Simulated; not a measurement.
# K on Mo(110): change of the work function

How does one ordered layer of K (longbridge site) change the work function of Mo(110), and what dipole does each adsorbate carry?

Calculated with an electronic-structure code; plane-wave DFT, PBE, built-in PAW, in the first sound run; inputs show where later runs differ.

### Step 1. The starting structure

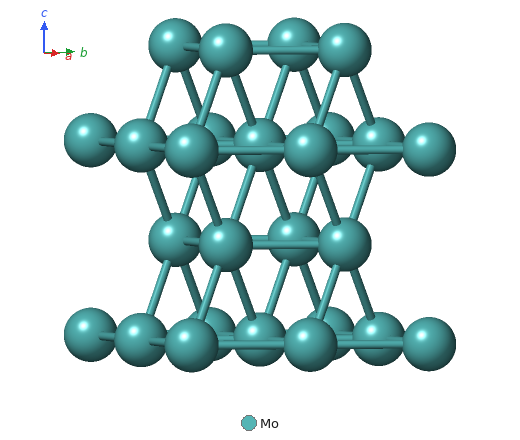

Start, viewed from the side, with the c axis up; molybdenum teal. 2×2×1 cells are drawn. Some periodic images of atoms are drawn too.

The cell holds 4 atoms: 4 Mo. Its edges and angles: a = 2.728 Å, b = 2.728 Å, c = 24.682 Å, α = 90.0°, β = 90.0°, γ = 70.5°. Vacuum lies along c.

### Step 2. The clean slab

The bare slab comes first, as the zero from which every change is counted. The two lowest layers are held at bulk places and the upper ones relax. The dipole correction removes the false field that a one-sided slab makes across the periodic vacuum, so each face gets a flat vacuum level of its own.

input.yaml

```yaml
crystal:
  lattice:
    - [2.2273863607, -1.575, 0.0]
    - [2.2273863607, 1.575, 0.0]
    - [0.0, 0.0, 24.6821590822]
  atoms:
    - { symbol: Mo, position: [0.0, 0.0, 0.3646358477] }
    - { symbol: Mo, position: [0.5, 0.5, 0.4548786159] }
    - { symbol: Mo, position: [0.0, 0.0, 0.5451213841] }
    - { symbol: Mo, position: [0.5, 0.5, 0.6353641523] }
kpoints:
  mp_grid: { grid: [12, 12, 1] }
hamiltonian:
  xc: pbe
scf:
  occupations: { method: fermi_dirac, width: 0.1 }
  convergence: { dr2_threshold: 1.0e-08 }
efield:
  axis: 3
  dipole_correction: true
  ramp_position: 0.97
  ramp_width: 0.06
relax:
  f_tol: 0.02
  max_steps: 60
  constraints: [{ sites: [0, 1] }]
output:
  write_potential: true
  write_density: true
  volumetric_format: npy
```

The run is started by

```bash
$ dft run input.yaml --threads 4 --pin off --max-ram 6144MiB --backend cpu --events-out ev --progress --plain --runs-dir out
```

Numbers of over 12 decimals in the logs are rounded to 6 here.

Log:

```text
Engine: dft, aarch64-unknown-linux-gnu
Pseudopotentials: kind: paw
Pseudopotential: Mo, paw, valence charge 14, recommended cutoff 420 eV (normal), Mo.paw
Functional definition: PBE
  parameter kappa = 0.804
  parameter beta = 0.066725
  exchange = pbe_x(kappa = kappa, mu = beta*pi^2/3)
  correlation = pbe_c(beta = beta)
Crystal: 4 atoms, lattice volume = 173.177 Å³
Basis set: ecut = 420 eV, 3445 PW (Γ), exchange–correlation on 40×40×360 points (8 copies of the dense FFT grid, shifted against one another)
Bands: 34, of which v1, the nominal top of the filled ones, is band 28 counted from 1 (27 counted from 0)
Symmetry: 4 space group operations
k-points: 43 of 144
Non-local potential: Mo, projectors of the file, l = 0: 3, l = 1: 2, l = 2: 2, l = 3: 1
PAW form: soft (Blöchl's): semilocal exchange-correlation on the pseudo side does not see the compensation charge
PAW one-centre angular grid: Mo, 590 points (default); XC on 64 Gauss nodes
Initial density: superposition of atomic densities (neutral atoms: chi_scale 0, normalization atom), corrected by the library's trained network
Initial wavefunctions: pseudopotential atomic-orbital guess
Functional: x = pbe(κ = 0.804, μ = 0.219515), c = pbe(β = 0.066725)
SCF iter   1: F=—  HF=-19821.647128 eV  |F-HF|=—  |Δ(HF+E_count)|=         —  Δρ=3.78e-3  dr2=1.40e-1  ethr=1.77e-3  p=-0.000 e·Å  D=-4.77e-14 V/Å  ΔV_dip=0.00 eV  dr2_dipole=1.17e-6  V_vac-E_F(+/−)=4.86/4.86 eV  ⟨swp⟩=8.9  Hψ=15645  notcnv=0  defer=5
efield: sawtooth ramp at fractional position 0.9700 (set: `efield.ramp_position`, or a place that a band, a saddle search or an elastic batch's reference lends), width 0.0600; the density the first Hamiltonian is built on has a dipole p = -0.000 e·Å; the dipole correction subtracts the counter field D = -4.77e-14 V/Å, which shifts the + side's vacuum level by +0.00 eV against the − side's; the planar-averaged density in the ramp window peaks in size at 1.4e-5 e/Å³
automatic band count: the SCF goes on with 40 bands, as 34 were too few: the levels above may hold too much charge
preconditioner: auto → LDOS  [metal: Δε(μ)=0.026 eV  Ē_g=5.170 eV  σ=0.100 eV  W_gap=0.07  n_scr=16 (ndim 8)  ℏωp=13.8 eV  f_vac=0.563  D(μ)=3.57/eV (n_scr^D=14)  β→1.0]
SCF iter   2: F=—  HF=-19821.643445 eV  |F-HF|=—  |Δ(HF+E_count)|=   3.68e-3  Δρ=1.93e-3  dr2=1.96e-2  ethr=2.50e-4  p=0.000 e·Å  D=4.94e-6 V/Å  ΔV_dip=-0.00 eV  dr2_dipole=1.04e-6  V_vac-E_F(+/−)=4.70/4.70 eV  ⟨swp⟩=2.1  Hψ=2763  notcnv=0  defer=21
SCF iter   3: F=—  HF=-19821.641435 eV  |F-HF|=—  |Δ(HF+E_count)|=   2.01e-3  Δρ=5.02e-4  dr2=1.45e-3  ethr=3.50e-5  p=0.000 e·Å  D=3.71e-6 V/Å  ΔV_dip=-0.00 eV  dr2_dipole=1.26e-7  V_vac-E_F(+/−)=4.72/4.72 eV  ⟨swp⟩=2.2  Hψ=2388  notcnv=0  defer=21
SCF iter   4: F=—  HF=-19821.641192 eV  |F-HF|=—  |Δ(HF+E_count)|=   2.43e-4  Δρ=1.36e-4  dr2=7.48e-5  ethr=2.60e-6  p=0.000 e·Å  D=1.73e-6 V/Å  ΔV_dip=-0.00 eV  dr2_dipole=3.25e-8  V_vac-E_F(+/−)=4.71/4.71 eV  ⟨swp⟩=3.0  Hψ=2598  notcnv=0  defer=21
SCF iter   5: F=—  HF=-19821.641218 eV  |F-HF|=—  |Δ(HF+E_count)|=   2.63e-5  Δρ=3.96e-5  dr2=6.14e-6  ethr=1.34e-7  p=0.000 e·Å  D=1.87e-7 V/Å  ΔV_dip=-0.00 eV  dr2_dipole=7.65e-10  V_vac-E_F(+/−)=4.70/4.70 eV  ⟨swp⟩=2.6  Hψ=2473  notcnv=0  defer=21
SCF iter   6: F=—  HF=-19821.641292 eV  |F-HF|=—  |Δ(HF+E_count)|=   7.41e-5  Δρ=1.55e-5  dr2=8.69e-7  ethr=1.10e-8  p=-0.000 e·Å  D=-9.80e-8 V/Å  ΔV_dip=0.00 eV  dr2_dipole=2.52e-12  V_vac-E_F(+/−)=4.70/4.70 eV  ⟨swp⟩=2.1  Hψ=2413  notcnv=0  defer=21
SCF iter   7: F=—  HF=-19821.641293 eV  |F-HF|=—  |Δ(HF+E_count)|=   4.78e-7  Δρ=4.02e-6  dr2=7.37e-8  ethr=1.55e-9  p=-0.000 e·Å  D=-1.26e-7 V/Å  ΔV_dip=0.00 eV  dr2_dipole=3.54e-11  V_vac-E_F(+/−)=4.69/4.69 eV  ⟨swp⟩=2.1  Hψ=2303  notcnv=0  defer=21
SCF iter   8: F=-19821.641293 eV  HF=-19821.641293 eV  |F-HF|=4.35e-9  |Δ(HF+E_count)|=   8.38e-8  Δρ=1.47e-6  dr2=6.61e-9  ethr=1.79e-11  p=-0.000 e·Å  D=-2.54e-8 V/Å  ΔV_dip=0.00 eV  dr2_dipole=1.82e-12  V_vac-E_F(+/−)=4.69/4.69 eV  ⟨swp⟩=10.7  Hψ=11443  notcnv=0
SCF 1 converged in 8 iterations: F = -19821.641293 eV  dr2 = 6.61e-9
  greatest PAW one-centre occupation: 0.998 electrons in one spin orbital (limit 2), on the Mo atom at site 0 (counted from 0), in its partial waves of l = 0
relax step   1: F+E_penalty+E_count = -19821.64129266 eV  Δ(F+E_penalty+E_count) = +0.000e0 eV  max|allowed force component| = 6.071e-1 eV/Å  Δτ_max = 0.0000 Å  (8 SCF iters, accepted)
Bands: 40, of which v1, the nominal top of the filled ones, is band 28 counted from 1 (27 counted from 0)
Initial density: handed on by an earlier stage of this run
Initial wavefunctions: those handed on with the density
iter 1 solved again at ethr=6.81e-4 eV; its pass at ethr=3.10e-3 eV (dr2=3.81e-1 eV) is discarded
SCF iter   1: F=—  HF=-19821.655298 eV  |F-HF|=—  |Δ(HF+E_count)|=         —  Δρ=9.01e-3  dr2=3.79e-1  ethr=6.81e-4  p=0.000 e·Å  D=7.10e-7 V/Å  ΔV_dip=-0.00 eV  dr2_dipole=2.16e-3  V_vac-E_F(+/−)=4.71/4.71 eV  ⟨swp⟩=1.6  Hψ=6582  notcnv=0  defer=26
efield: sawtooth ramp at fractional position 0.9700 (set: `efield.ramp_position`, or a place that a band, a saddle search or an elastic batch's reference lends), width 0.0600; the density the first Hamiltonian is built on has a dipole p = 0.000 e·Å; the dipole correction subtracts the counter field D = 7.10e-7 V/Å, which shifts the + side's vacuum level by -0.00 eV against the − side's; the planar-averaged density in the ramp window peaks in size at 3.6e-6 e/Å³
preconditioner: auto → LDOS  [metal: Δε(μ)=0.032 eV  Ē_g=5.280 eV  σ=0.100 eV  W_gap=0.08  n_scr=16 (ndim 8)  ℏωp=13.8 eV  f_vac=0.569  D(μ)=3.64/eV (n_scr^D=14)  β→1.0]
SCF iter   2: F=—  HF=-19821.637649 eV  |F-HF|=—  |Δ(HF+E_count)|=   1.76e-2  Δρ=4.01e-3  dr2=1.08e-1  ethr=6.78e-4  p=0.007 e·Å  D=7.44e-3 V/Å  ΔV_dip=-0.18 eV  dr2_dipole=1.22e-3  V_vac-E_F(+/−)=4.51/4.69 eV  ⟨swp⟩=2.3  Hψ=2710  notcnv=0  defer=26
SCF iter   3: F=—  HF=-19821.629265 eV  |F-HF|=—  |Δ(HF+E_count)|=   8.38e-3  Δρ=1.79e-3  dr2=1.82e-2  ethr=1.92e-4  p=0.006 e·Å  D=6.37e-3 V/Å  ΔV_dip=-0.16 eV  dr2_dipole=2.87e-4  V_vac-E_F(+/−)=4.55/4.71 eV  ⟨swp⟩=2.4  Hψ=3010  notcnv=0  defer=26
SCF iter   4: F=—  HF=-19821.625513 eV  |F-HF|=—  |Δ(HF+E_count)|=   3.75e-3  Δρ=4.20e-4  dr2=7.00e-4  ethr=3.26e-5  p=0.007 e·Å  D=7.29e-3 V/Å  ΔV_dip=-0.18 eV  dr2_dipole=1.75e-5  V_vac-E_F(+/−)=4.52/4.70 eV  ⟨swp⟩=3.0  Hψ=2790  notcnv=0  defer=26
[...]
SCF iter   2: F=—  HF=-19821.665867 eV  |F-HF|=—  |Δ(HF+E_count)|=   3.93e-3  Δρ=2.32e-3  dr2=4.41e-2  ethr=1.98e-4  p=0.006 e·Å  D=6.20e-3 V/Å  ΔV_dip=-0.15 eV  dr2_dipole=3.08e-3  V_vac-E_F(+/−)=4.55/4.71 eV  ⟨swp⟩=2.0  Hψ=2819  notcnv=0  defer=26
SCF iter   3: F=—  HF=-19821.662932 eV  |F-HF|=—  |Δ(HF+E_count)|=   2.93e-3  Δρ=8.29e-4  dr2=4.40e-3  ethr=7.87e-5  p=0.006 e·Å  D=6.03e-3 V/Å  ΔV_dip=-0.15 eV  dr2_dipole=6.38e-4  V_vac-E_F(+/−)=4.55/4.70 eV  ⟨swp⟩=2.0  Hψ=2289  notcnv=0  defer=26
SCF iter   4: F=—  HF=-19821.662281 eV  |F-HF|=—  |Δ(HF+E_count)|=   6.51e-4  Δρ=2.74e-4  dr2=4.17e-4  ethr=7.86e-6  p=0.005 e·Å  D=5.32e-3 V/Å  ΔV_dip=-0.13 eV  dr2_dipole=6.02e-5  V_vac-E_F(+/−)=4.57/4.70 eV  ⟨swp⟩=3.5  Hψ=3103  notcnv=0  defer=26
SCF iter   5: F=—  HF=-19821.662247 eV  |F-HF|=—  |Δ(HF+E_count)|=   3.44e-5  Δρ=7.82e-5  dr2=1.95e-5  ethr=7.44e-7  p=0.005 e·Å  D=5.03e-3 V/Å  ΔV_dip=-0.12 eV  dr2_dipole=1.52e-6  V_vac-E_F(+/−)=4.57/4.70 eV  ⟨swp⟩=2.5  Hψ=2528  notcnv=0  defer=26
SCF iter   6: F=—  HF=-19821.662255 eV  |F-HF|=—  |Δ(HF+E_count)|=   8.41e-6  Δρ=2.97e-5  dr2=1.83e-6  ethr=3.48e-8  p=0.005 e·Å  D=4.92e-3 V/Å  ΔV_dip=-0.12 eV  dr2_dipole=6.07e-9  V_vac-E_F(+/−)=4.57/4.70 eV  ⟨swp⟩=2.1  Hψ=2353  notcnv=0  defer=26
SCF iter   7: F=—  HF=-19821.662328 eV  |F-HF|=—  |Δ(HF+E_count)|=   7.26e-5  Δρ=1.27e-5  dr2=5.23e-7  ethr=3.28e-9  p=0.005 e·Å  D=4.84e-3 V/Å  ΔV_dip=-0.12 eV  dr2_dipole=2.79e-8  V_vac-E_F(+/−)=4.58/4.70 eV  ⟨swp⟩=2.2  Hψ=2457  notcnv=0  defer=26
SCF iter   8: F=—  HF=-19821.662328 eV  |F-HF|=—  |Δ(HF+E_count)|=   8.18e-8  Δρ=2.77e-6  dr2=3.21e-8  ethr=9.33e-10  p=0.005 e·Å  D=4.83e-3 V/Å  ΔV_dip=-0.12 eV  dr2_dipole=1.62e-9  V_vac-E_F(+/−)=4.58/4.70 eV  ⟨swp⟩=2.8  Hψ=3060  notcnv=0  defer=26
SCF iter   9: F=-19821.662328 eV  HF=-19821.662328 eV  |F-HF|=6.61e-9  |Δ(HF+E_count)|=   1.92e-8  Δρ=8.01e-7  dr2=1.26e-9  ethr=1.79e-11  p=0.005 e·Å  D=4.82e-3 V/Å  ΔV_dip=-0.12 eV  dr2_dipole=8.80e-14  V_vac-E_F(+/−)=4.58/4.70 eV  ⟨swp⟩=10.0  Hψ=11105  notcnv=0
SCF 3 converged in 9 iterations: F = -19821.662328 eV  dr2 = 1.26e-9
relax step   3: F+E_penalty+E_count = -19821.66232783 eV  Δ(F+E_penalty+E_count) = -2.104e-2 eV  max|allowed force component| = 1.718e-1 eV/Å  Δτ_max = 0.0695 Å  (9 SCF iters, accepted)
SCF iter   1: F=—  HF=-19821.663910 eV  |F-HF|=—  |Δ(HF+E_count)|=         —  Δρ=8.39e-4  dr2=3.50e-3  ethr=6.23e-5  p=0.005 e·Å  D=4.82e-3 V/Å  ΔV_dip=-0.12 eV  dr2_dipole=1.17e-4  V_vac-E_F(+/−)=4.57/4.69 eV  ⟨swp⟩=2.4  Hψ=3395  notcnv=0  defer=26
efield: sawtooth ramp at fractional position 0.9700 (set: `efield.ramp_position`, or a place that a band, a saddle search or an elastic batch's reference lends), width 0.0600; the density the first Hamiltonian is built on has a dipole p = 0.005 e·Å; the dipole correction subtracts the counter field D = 4.82e-3 V/Å, which shifts the + side's vacuum level by -0.12 eV against the − side's; the planar-averaged density in the ramp window peaks in size at 4.2e-6 e/Å³
preconditioner: auto → LDOS  [metal: Δε(μ)=0.010 eV  Ē_g=5.198 eV  σ=0.100 eV  W_gap=0.02  n_scr=16 (ndim 8)  ℏωp=13.8 eV  f_vac=0.567  D(μ)=3.47/eV (n_scr^D=14)  β→1.0]
SCF iter   2: F=—  HF=-19821.663782 eV  |F-HF|=—  |Δ(HF+E_count)|=   1.29e-4  Δρ=4.26e-4  dr2=1.37e-3  ethr=6.24e-6  p=0.004 e·Å  D=4.06e-3 V/Å  ΔV_dip=-0.10 eV  dr2_dipole=2.10e-5  V_vac-E_F(+/−)=4.60/4.70 eV  ⟨swp⟩=2.0  Hψ=2569  notcnv=0  defer=26
SCF iter   3: F=—  HF=-19821.663686 eV  |F-HF|=—  |Δ(HF+E_count)|=   9.57e-5  Δρ=1.70e-4  dr2=1.67e-4  ethr=2.44e-6  p=0.004 e·Å  D=4.18e-3 V/Å  ΔV_dip=-0.10 eV  dr2_dipole=3.14e-6  V_vac-E_F(+/−)=4.59/4.69 eV  ⟨swp⟩=2.0  Hψ=2242  notcnv=0  defer=26
SCF iter   4: F=—  HF=-19821.663652 eV  |F-HF|=—  |Δ(HF+E_count)|=   3.40e-5  Δρ=4.02e-5  dr2=5.53e-6  ethr=2.98e-7  p=0.004 e·Å  D=4.07e-3 V/Å  ΔV_dip=-0.10 eV  dr2_dipole=5.64e-7  V_vac-E_F(+/−)=4.60/4.70 eV  ⟨swp⟩=3.4  Hψ=3040  notcnv=0  defer=26
SCF iter   5: F=—  HF=-19821.663725 eV  |F-HF|=—  |Δ(HF+E_count)|=   7.28e-5  Δρ=1.23e-5  dr2=5.70e-7  ethr=9.88e-9  p=0.004 e·Å  D=3.99e-3 V/Å  ΔV_dip=-0.10 eV  dr2_dipole=4.14e-8  V_vac-E_F(+/−)=4.60/4.70 eV  ⟨swp⟩=2.7  Hψ=2634  notcnv=0  defer=26
SCF iter   6: F=—  HF=-19821.663725 eV  |F-HF|=—  |Δ(HF+E_count)|=   2.09e-7  Δρ=3.79e-6  dr2=5.80e-8  ethr=1.02e-9  p=0.004 e·Å  D=3.95e-3 V/Å  ΔV_dip=-0.10 eV  dr2_dipole=2.21e-9  V_vac-E_F(+/−)=4.60/4.70 eV  ⟨swp⟩=2.3  Hψ=2338  notcnv=0  defer=26
SCF iter   7: F=-19821.663725 eV  HF=-19821.663725 eV  |F-HF|=3.94e-9  |Δ(HF+E_count)|=   3.95e-8  Δρ=1.56e-6  dr2=8.46e-9  ethr=1.79e-11  p=0.004 e·Å  D=3.94e-3 V/Å  ΔV_dip=-0.10 eV  dr2_dipole=2.54e-10  V_vac-E_F(+/−)=4.60/4.70 eV  ⟨swp⟩=10.8  Hψ=11522  notcnv=0
SCF 4 converged in 7 iterations: F = -19821.663725 eV  dr2 = 8.46e-9
relax step   4: F+E_penalty+E_count = -19821.66372504 eV  Δ(F+E_penalty+E_count) = -1.397e-3 eV  max|allowed force component| = 6.160e-3 eV/Å  Δτ_max = 0.0105 Å  (7 SCF iters, accepted)
NSCF: frozen V_eff on 43 k-points
the band table was solved once a step of the walk had ended and its energy, with any forces and stress, was formed, with the checks that follow a solve (8311 applications of the Hamiltonian). They found nothing against the state; the energy, forces and stress were not computed again (output.eigenvalues in the input reference)
SCF converged after 7 iterations
Free energy (F): -19821.663725 eV
Harris-Foulkes:  -19821.663725 eV  (|F-HF|=3.94e-9)
Internal energy: -19821.546906 eV  (E = F + TS)
E sigma→0 (E₀):  -19821.605316 eV
Entropy (-TS):   -0.116819 eV (-29.205 meV/atom)
Fermi energy:    4.749028 eV
Dipole field:    D = 0.003959 V/Å  (p = 0.003789 e·Å, saw-weighted, corrected)
Work function:   Φ+ = 4.5981 eV   Φ− = 4.6959 eV
Levels:          The Fermi level and band energies are counted from a zero that moves with the ramp; work functions are not
--- Per-component energies (eV) ---
  E_band       = -1128.803111
  E_kinetic    = 1758.636080
  E_local      = -73076.345041  (includes V_loc(G=0)·N_el)
  E_nonlocal   = 573.008628
  E_hartree    = 35551.715061
  E_xc         = -730.509319
  E_vxc        = -911.323819  (∫ρ·V_xc dr)
  E_paw        = -12805.328644  (= ΣΔE_a)
  E_vpaw       = -576.218630  (= ΣTr[D̂ρ^β])
  E_aug_tail   = 0.000170  (compensation charges beyond the density's cutoff)
  E_efield     = 0.000007  (sawtooth field / dipole correction)
  E_vefield    = 0.002053  (∫n·V_field dr)
  E_ewald      = 28907.276150
  E_smearing   = -0.116819  (= −TS)
  E_closure    = -0.000000  (closes the sum)
  Σ components = -19821.663725   (vs F -19821.663725, Δ=0.00e0)
--- Forces (eV/Å), atoms counted from 1 ---
  atom   1  Mo     0.00000000     0.00000000     0.48968418
  atom   2  Mo     0.00000000    -0.00000000    -0.48732710
  atom   3  Mo     0.00000000    -0.00000000    -0.00615965
  atom   4  Mo     0.00000000     0.00000000     0.00374722
  max |Σ_I F_I| component: 5.54e-5 eV/Å
--- Band table (eV; the first three rows and the last of 43) ---
  k-point 0: bands = [... 24 lower, 3.2679, 3.3587, 3.5222, 3.7666, 4.8655, 5.1015, 5.8499, 5.9160, ... 8 higher]
  k-point 1: bands = [... 24 lower, 3.1262, 3.2374, 3.5562, 3.9741, 4.5550, 5.1890, 5.4643, 5.7715, ... 8 higher]
  k-point 2: bands = [... 24 lower, 2.9540, 3.0742, 3.7021, 3.9784, 4.4501, 4.6794, 5.6510, 5.7078, ... 8 higher]
  k-point 42: bands = [... 24 lower, 3.2412, 5.2680, 5.2859, 5.5507, 5.7353, 6.1980, 7.4154, 7.7054, ... 8 higher]
--- Relaxed structure (4 steps of the walk, 3 accepted, 0 SCFs on fresh bases) ---
  F+E_penalty+E_count = -19821.66372504 eV   max|allowed force component| = 6.160e-3 eV/Å
  atoms:
    - { symbol: Mo, position: [0.0, 0.0, 0.364636] }
    - { symbol: Mo, position: [0.500000, 0.500000, 0.454879] }
    - { symbol: Mo, position: [-3.918100186470955e-19, 3.918100186470955e-19, 0.546022] }
    - { symbol: Mo, position: [0.500000, 0.500000, 0.632974] }
```

It took 20 s on 4 threads of Arm Neoverse V2, shared host; peak memory 0.61 GiB; 77 s of CPU time.

Step by step:

```tsv
step	energy less that of the first step (eV)	largest force component (eV/Å)
1	0.0000	0.6071
2	0.0156	0.8030
3	-0.0210	0.1718
4	-0.0224	0.0062
```

Relaxation step 2 was tried and not accepted.

Forces are held to the 4 operations that the run works with; a distortion that breaks them can't arise in this run.

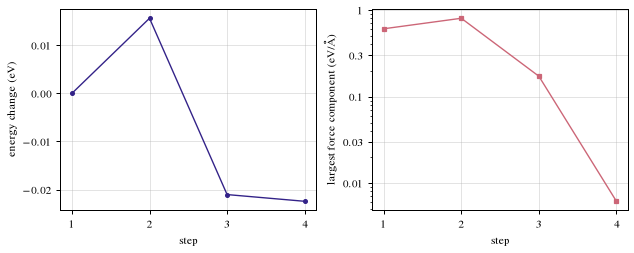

Energy and largest force along the relaxation.

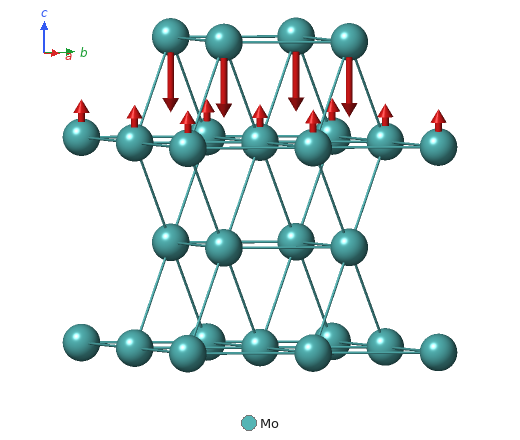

Displacements in the relaxation, exaggerated; the longest in the cell stands for 0.06 Å. 2×2×1 cells are drawn. Some periodic images of atoms are drawn too.

The atoms that moved most (Å):

```tsv
atom	dx	dy	dz	length
Mo4	0.000	0.000	-0.059	0.059
Mo3	0.000	0.000	0.022	0.022
```

Final coordinates:

```xyz
4
Lattice="2.2274 -1.5750 0.0000 2.2274 1.5750 0.0000 0.0000 0.0000 24.6822" Properties=species:S:1:pos:R:3
Mo    0.0000    0.0000    9.0000
Mo    2.2274    0.0000   11.2274
Mo    0.0000    0.0000   13.4770
Mo    2.2274    0.0000   15.6232
```

This step gave:

* energy at zero smearing: -19821.6053 eV
* work function, upper face: 4.598 eV
* work function, lower face: 4.696 eV
* dipole along the normal: 0.003789 e·Å
* step between the vacuum levels: -0.09771 eV

Running mean over 2.227 Å of the planar mean; the ramp of the sawtooth is left out. Table of electron's electrostatic potential energy less the Fermi level by z:

```tsv
z (Å)	electron's electrostatic potential energy less the Fermi level (eV)
4	4.69
5	4.68
6	4.55
7	3.21
8	-5.98
9	-12.4
10	-12.7
11	-12.9
12	-12.7
13	-12.8
14	-13.4
15	-13.3
16	-11.5
17	-1.49
18	3.99
19	4.54
20	4.59
21	4.60
```

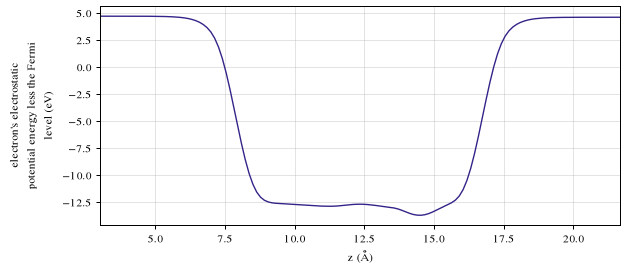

Electron's electrostatic potential energy less the Fermi level against z.

The relaxation took 4 steps and lowered the energy by 0.022 eV; the largest force on the free atoms ends at 0.0062 eV/Å.

The work function of the upper face is 4.60 eV.

[end of part 1 of 5]

[Logs are printed without paths, hosts, clocks, repeated set-up lines and the standing remarks that a program may print on its own settings, such as how far it seeks lower states.]

[Hosts, paths, dates, database ids (printed as entryN), source tags and the programs' standing remarks are cut or masked in the printed files.]

[Maps of the electrostatic potential energy from the program leave out the sawtooth potential of an applied field or a dipole correction, so their vacuum need not be flat; planar profiles and work functions include it.]
